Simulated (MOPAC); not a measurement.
# CH5FSSi (SMILES CS[SiH2]F): a chain of runs

Wanted: a geometry optimisation (singlet CH5FSSi, PM7), then a geometry optimisation (singlet CH5FSSi, PM7), then a calculation of the kind “saddle” (singlet CH5FSSi, PM7), then a saddle-point search (singlet CH5FSSi, PM7), then vibrational wavenumbers (singlet CH5FSSi, PM7), then a reaction path (singlet CH5FSSi, PM7) of CH5FSSi. 

The calculation is run with MOPAC 23.2.5.

5 further runs of the same task are left out: 2 that didn't finish, 3 set aside as unsound or not needed.

## 1. The structure to begin with

CH5FSSi has 9 atoms, charge 0, and is taken as a singlet. SMILES: `CS[SiH2]F`. The coordinates come from a GFN2-xTB relaxation. This is one conformer, not always the lowest. The run starts from this shape.

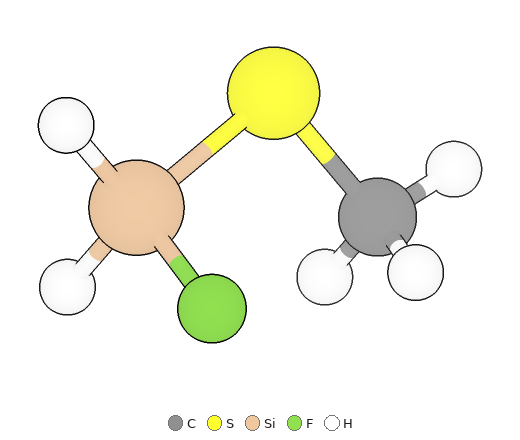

The structure, seen from a chosen angle (carbon grey, sulfur yellow, silicon light orange, fluorine green, hydrogen white).

## 2. A structure relaxation at PM7 (run 1)

run.mop

```
CYCLES=200 GNORM=0.2 PM7 AUX(PRECISION=6) T=10M THREADS=1
CH5FSSi

C     -0.612740 +1     1.150270 +1    -0.786450 +1
S     -0.321720 +1     0.837710 +1     0.987900 +1
Si     0.531100 +1    -1.115390 +1     0.882590 +1
F      1.689060 +1    -1.089570 +1    -0.235590 +1
H      0.330050 +1     1.102080 +1    -1.321770 +1
H     -1.034190 +1     2.146540 +1    -0.861770 +1
H     -1.313840 +1     0.419490 +1    -1.176380 +1
H     -0.423340 +1    -2.072770 +1     0.357050 +1
H      1.155620 +1    -1.378360 +1     2.154430 +1
```

The run is started by

```console
$ mopac run.mop
```

run.out:

```text
MOPAC v23.2.5
PM7 CALCULATION RESULTS

 *  PM7        - The PM7 Hamiltonian to be used
 *  THREADS=1  - MULTI-THREADING NOT USED
 *  CYCLES=    - DO A MAXIMUM OF 200 STEPS
 *  GNORM      - EXIT WHEN GRADIENT NORM DROPS BELOW 0.200
 *  AUX        - OUTPUT AUXILIARY INFORMATION
CYCLES=200 GNORM=0.2 PM7 AUX(PRECISION=6) T=10M THREADS=1
 CH5FSSi

   ATOM   CHEMICAL          X               Y               Z
  NUMBER   SYMBOL      (ANGSTROMS)     (ANGSTROMS)     (ANGSTROMS)

     1       C         -0.61274000  *   1.15027000  *  -0.78645000  *
     2       S         -0.32172000  *   0.83771000  *   0.98790000  *
     3      Si          0.53110000  *  -1.11539000  *   0.88259000  *
     4       F          1.68906000  *  -1.08957000  *  -0.23559000  *
     5       H          0.33005000  *   1.10208000  *  -1.32177000  *
     6       H         -1.03419000  *   2.14654000  *  -0.86177000  *
     7       H         -1.31384000  *   0.41949000  *  -1.17638000  *
     8       H         -0.42334000  *  -2.07277000  *   0.35705000  *
     9       H          1.15562000  *  -1.37836000  *   2.15443000  *

          CARTESIAN COORDINATES

    NO.       ATOM           X           Y           Z

     1         C         -0.6127      1.1503     -0.7864
     2         S         -0.3217      0.8377      0.9879
     3        Si          0.5311     -1.1154      0.8826
     4         F          1.6891     -1.0896     -0.2356
     5         H          0.3301      1.1021     -1.3218
     6         H         -1.0342      2.1465     -0.8618
     7         H         -1.3138      0.4195     -1.1764
     8         H         -0.4233     -2.0728      0.3571
     9         H          1.1556     -1.3784      2.1544

           Empirical Formula: C H5 S Si F  =     9 atoms

      MOLECULAR POINT GROUP   :   C1

      RHF CALCULATION, NO. OF DOUBLY OCCUPIED LEVELS = 13

          Geometry optimization using EF

          DIAGONAL MATRIX USED AS START HESSIAN

 CYCLE:     1 TIME:   0.008 TIME LEFT: 10.00M  GRAD.:    51.133 HEAT: -105.4384
 CYCLE:     2 TIME:   0.008 TIME LEFT: 10.00M  GRAD.:    64.732 HEAT: -105.7168
 CYCLE:     3 TIME:   0.008 TIME LEFT: 10.00M  GRAD.:    27.219 HEAT: -107.0027
 CYCLE:     4 TIME:   0.000 TIME LEFT: 10.00M  GRAD.:    21.129 HEAT: -107.4402
 CYCLE:     5 TIME:   0.008 TIME LEFT: 10.00M  GRAD.:    14.073 HEAT: -107.7038
 CYCLE:     6 TIME:   0.008 TIME LEFT: 10.00M  GRAD.:    11.078 HEAT: -108.0354
 CYCLE:     7 TIME:   0.000 TIME LEFT: 10.00M  GRAD.:     7.593 HEAT: -108.3348
 CYCLE:     8 TIME:   0.008 TIME LEFT: 10.00M  GRAD.:     7.170 HEAT: -108.4796
 CYCLE:     9 TIME:   0.000 TIME LEFT: 10.00M  GRAD.:     7.355 HEAT: -108.5380
 CYCLE:    10 TIME:   0.008 TIME LEFT: 10.00M  GRAD.:     7.470 HEAT: -108.6557
 CYCLE:    11 TIME:   0.000 TIME LEFT: 10.00M  GRAD.:     7.800 HEAT: -108.8912
 CYCLE:    12 TIME:   0.008 TIME LEFT: 10.00M  GRAD.:     6.824 HEAT: -109.0221
 CYCLE:    13 TIME:   0.000 TIME LEFT: 10.00M  GRAD.:     4.878 HEAT: -109.0710
 CYCLE:    14 TIME:   0.008 TIME LEFT: 10.00M  GRAD.:     4.543 HEAT: -109.1055
 CYCLE:    15 TIME:   0.000 TIME LEFT: 10.00M  GRAD.:     4.226 HEAT: -109.1321
 CYCLE:    16 TIME:   0.008 TIME LEFT: 10.00M  GRAD.:     3.458 HEAT: -109.1584
 CYCLE:    17 TIME:   0.000 TIME LEFT: 10.00M  GRAD.:     2.172 HEAT: -109.1811
 CYCLE:    18 TIME:   0.008 TIME LEFT: 10.00M  GRAD.:     1.671 HEAT: -109.1909
 CYCLE:    19 TIME:   0.000 TIME LEFT: 10.00M  GRAD.:     1.478 HEAT: -109.1960
 CYCLE:    20 TIME:   0.008 TIME LEFT: 10.00M  GRAD.:     1.373 HEAT: -109.1999
 CYCLE:    21 TIME:   0.000 TIME LEFT: 10.00M  GRAD.:     1.669 HEAT: -109.2048
 CYCLE:    22 TIME:   0.008 TIME LEFT: 10.00M  GRAD.:     2.204 HEAT: -109.2138
 CYCLE:    23 TIME:   0.000 TIME LEFT: 10.00M  GRAD.:     3.175 HEAT: -109.2305
 CYCLE:    24 TIME:   0.008 TIME LEFT: 10.00M  GRAD.:     5.084 HEAT: -109.2653
 CYCLE:    25 TIME:   0.000 TIME LEFT: 10.00M  GRAD.:     3.695 HEAT: -109.3335
 CYCLE:    26 TIME:   0.008 TIME LEFT: 10.00M  GRAD.:     1.675 HEAT: -109.3686
 CYCLE:    27 TIME:   0.000 TIME LEFT: 10.00M  GRAD.:     1.055 HEAT: -109.3874
 CYCLE:    28 TIME:   0.008 TIME LEFT: 10.00M  GRAD.:     1.452 HEAT: -109.4073
 CYCLE:    29 TIME:   0.008 TIME LEFT: 10.00M  GRAD.:     2.887 HEAT: -109.4231
 CYCLE:    30 TIME:   0.000 TIME LEFT: 10.00M  GRAD.:     0.891 HEAT: -109.4283
 CYCLE:    31 TIME:   0.008 TIME LEFT: 10.00M  GRAD.:     0.484 HEAT: -109.4301
 CYCLE:    32 TIME:   0.008 TIME LEFT: 10.00M  GRAD.:     0.404 HEAT: -109.4314
 CYCLE:    33 TIME:   0.000 TIME LEFT: 10.00M  GRAD.:     0.345 HEAT: -109.4316
 CYCLE:    34 TIME:   0.000 TIME LEFT: 10.00M  GRAD.:     0.385 HEAT: -109.4320
 CYCLE:    35 TIME:   0.008 TIME LEFT: 10.00M  GRAD.:     0.347 HEAT: -109.4322
 CYCLE:    36 TIME:   0.008 TIME LEFT: 10.00M  GRAD.:     0.437 HEAT: -109.4326
 CYCLE:    37 TIME:   0.000 TIME LEFT: 10.00M  GRAD.:     0.311 HEAT: -109.4330
 CYCLE:    38 TIME:   0.008 TIME LEFT: 10.00M  GRAD.:     0.315 HEAT: -109.4333
 CYCLE:    39 TIME:   0.000 TIME LEFT: 10.00M  GRAD.:     0.793 HEAT: -109.4346
 CYCLE:    40 TIME:   0.008 TIME LEFT: 10.00M  GRAD.:     0.607 HEAT: -109.4353
 CYCLE:    41 TIME:   0.000 TIME LEFT: 10.00M  GRAD.:     0.497 HEAT: -109.4368
 CYCLE:    42 TIME:   0.008 TIME LEFT: 10.00M  GRAD.:     0.638 HEAT: -109.4381
 CYCLE:    43 TIME:   0.000 TIME LEFT: 10.00M  GRAD.:     1.044 HEAT: -109.4405
 CYCLE:    44 TIME:   0.008 TIME LEFT: 10.00M  GRAD.:     0.736 HEAT: -109.4415
 CYCLE:    45 TIME:   0.000 TIME LEFT: 10.00M  GRAD.:     0.584 HEAT: -109.4428
 CYCLE:    46 TIME:   0.008 TIME LEFT: 10.00M  GRAD.:     0.654 HEAT: -109.4459
 CYCLE:    47 TIME:   0.000 TIME LEFT: 10.00M  GRAD.:     0.440 HEAT: -109.4477
 CYCLE:    48 TIME:   0.016 TIME LEFT: 10.00M  GRAD.:     1.584 HEAT: -109.4496
 CYCLE:    49 TIME:   0.008 TIME LEFT: 10.00M  GRAD.:     0.524 HEAT: -109.4513
 CYCLE:    50 TIME:   0.000 TIME LEFT: 10.00M  GRAD.:     0.189 HEAT: -109.4512

     GRADIENT =  0.18915 IS LESS THAN CUTOFF =  0.20000

 -------------------------------------------------------------------------------
 CYCLES=200 GNORM=0.2 PM7 AUX(PRECISION=6) T=10M THREADS=1
 CH5FSSi

     GEOMETRY OPTIMISED USING EIGENVECTOR FOLLOWING (EF).
     SCF FIELD WAS ACHIEVED

                              PM7 CALCULATION

          FINAL HEAT OF FORMATION =       -109.45116 KCAL/MOL =    -457.94364 KJ/MOL

          COSMO AREA              =        125.72 SQUARE ANGSTROMS
          COSMO VOLUME            =        116.95 CUBIC ANGSTROMS

          GRADIENT NORM           =          0.18915          =       0.06305 PER ATOM
          IONIZATION POTENTIAL    =          9.295521 EV
          HOMO LUMO ENERGIES (EV) =         -9.296 -0.636
          NO. OF FILLED LEVELS    =         13
          MOLECULAR WEIGHT        =         96.1944         POINT GROUP:  C1

          MOLECULAR DIMENSIONS (Angstroms)

            Atom       Atom       Distance
            H     9    H     6     5.21997
            S     2    F     4     2.49932
            S     2    H     8     2.12348

          SCF CALCULATIONS        =         55

          WALL-CLOCK TIME         =      0.242 SECONDS
          COMPUTATION TIME        =      0.239 SECONDS

   ATOM   CHEMICAL          X               Y               Z
  NUMBER   SYMBOL      (ANGSTROMS)     (ANGSTROMS)     (ANGSTROMS)

     1       C         -0.78314464  *   1.25761744  *  -0.79376485  *
     2       S         -0.20085993  *   0.83681786  *   0.89185650  *
     3      Si          0.55989878  *  -1.13838142  *   0.83741978  *
     4       F          1.86524818  *  -1.22454516  *  -0.03872102  *
     5       H          0.01941246  *   1.25858725  *  -1.54212566  *
     6       H         -1.17792320  *   2.28365843  *  -0.74072773  *
     7       H         -1.59509253  *   0.61486065  *  -1.15120419  *
     8       H         -0.40722042  *  -2.10437615  *   0.30959148  *
     9       H          0.86477228  *  -1.49391610  *   2.22667196  *

                             CARTESIAN COORDINATES

   1    C       -0.783144636     1.257617442    -0.793764850
   2    S       -0.200859932     0.836817860     0.891856500
   3   Si        0.559898780    -1.138381423     0.837419780
   4    F        1.865248183    -1.224545158    -0.038721017
   5    H        0.019412462     1.258587253    -1.542125657
   6    H       -1.177923198     2.283658430    -0.740727727
   7    H       -1.595092527     0.614860647    -1.151204189
   8    H       -0.407220420    -2.104376148     0.309591478
   9    H        0.864772285    -1.493916099     2.226671962

           Empirical Formula: C H5 S Si F  =     9 atoms

      MOLECULAR POINT GROUP   :   C1

                  EIGENVALUES
 -40.45321 -28.18823 -22.75958 -17.56772 -16.22810 -16.10152 -15.32395 -14.78636
 -14.62948 -13.41348 -12.55412 -10.51899  -9.29552  -0.63605  -0.47808   0.16142
   0.19012   0.36364   0.49481   0.89349   1.69339   2.04210   4.93770   5.01403
   6.02353   6.24083  20.95019  21.13476  21.71042  21.75446  22.56311

              NET ATOMIC CHARGES AND DIPOLE CONTRIBUTIONS

  ATOM NO.   TYPE          CHARGE      No. of ELECS.   s-Pop       p-Pop       d-Pop
    1          C          -0.472650        4.4727     1.07058     3.40207
    2          S          -0.118506        6.1185     1.88020     4.14206     0.09625
    3         Si           0.258270        3.7417     0.88339     2.65012     0.20822
    4          F          -0.352150        7.3521     1.92109     5.43106
    5          H           0.171842        0.8282     0.82816
    6          H           0.176791        0.8232     0.82321
    7          H           0.165804        0.8342     0.83420
    8          H           0.079067        0.9209     0.92093
    9          H           0.091532        0.9085     0.90847
 DIPOLE           X         Y         Z       TOTAL
 POINT-CHG.    -2.597    -0.661     0.677     2.764
 HYBRID         0.781     0.507    -1.388     1.672
 SUM           -1.816    -0.153    -0.712     1.956

          ATOMIC ORBITAL ELECTRON POPULATIONS

     Atom    s        px        py        pz      x^2-y^2     xz        z^2       yz        xy
    1  C   1.07058   1.17549   1.18659   1.04000
    2  S   1.88020   1.76851   1.25979   1.11375   0.01840   0.01411   0.03745   0.00830   0.01799
    3 Si   0.88339   0.74763   0.93549   0.96701   0.03774   0.04050   0.04942   0.02467   0.05588
    4  F   1.92109   1.67314   1.93769   1.82024
    5  H   0.82816
    6  H   0.82321
    7  H   0.83420
    8  H   0.92093
    9  H   0.90847

 *                    *
 * JOB ENDED NORMALLY *
 *                    *

 TOTAL JOB TIME:             0.24 SECONDS

 == MOPAC DONE ==
```

It took 0.26 s on 1 thread of Arm Neoverse N1, shared host.

The path in brief:

```tsv
step	energy from the first frame kept (eV)	largest force (eV/Å)
0	0.0000	1.4801
2	-0.0678	0.5769
4	-0.0982	0.2826
6	-0.1256	0.1742
8	-0.1344	0.1657
10	-0.1497	0.1581
12	-0.1575	0.1149
14	-0.1602	0.0894
16	-0.1623	0.0489
18	-0.1629	0.0298
20	-0.1633	0.0308
22	-0.1644	0.0743
24	-0.1689	0.0783
26	-0.1712	0.0241
28	-0.1728	0.0741
30	-0.1731	0.0119
32	-0.1732	0.0065
34	-0.1732	0.0093
36	-0.1732	0.0067
38	-0.1733	0.0161
40	-0.1734	0.0090
42	-0.1735	0.0204
44	-0.1736	0.0125
46	-0.1739	0.0105
48	-0.1740	0.0139
49	-0.1740	0.0058
```

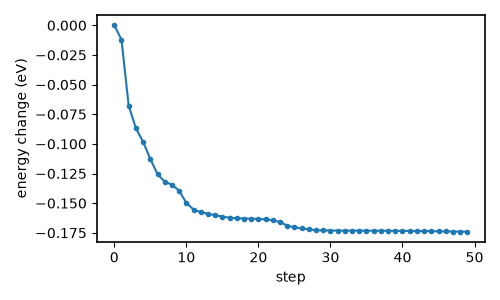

Energy along the run.

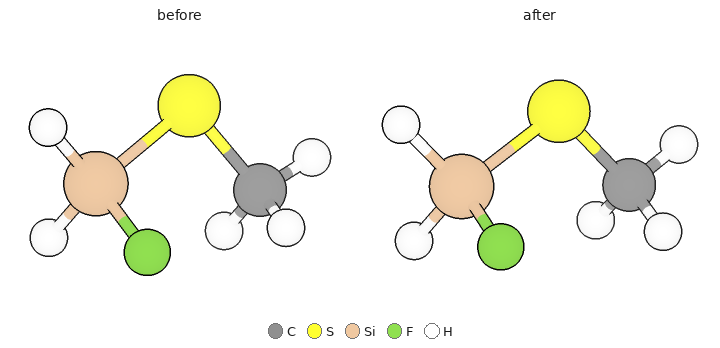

Before and after, at one scale.

After the run. Bond lengths: C1–S2 1.832 Å, S2–Si3 2.117 Å, Si3–F4 1.574 Å, C1–H5 1.097 Å, C1–H6 1.101 Å, C1–H7 1.096 Å, Si3–H8 1.465 Å, Si3–H9 1.466 Å. Some angles: C1–S2–Si3 107.7°, S2–Si3–F4 111.3°, S2–C1–H5 113.3°, S2–C1–H6 106.5°, S2–C1–H7 113.6°, S2–Si3–H8 112.8°, S2–Si3–H9 106.1°, F4–Si3–H8 108.1°, F4–Si3–H9 110.0°, H5–C1–H6 107.1°.

(Continued in part 2 of 3.)
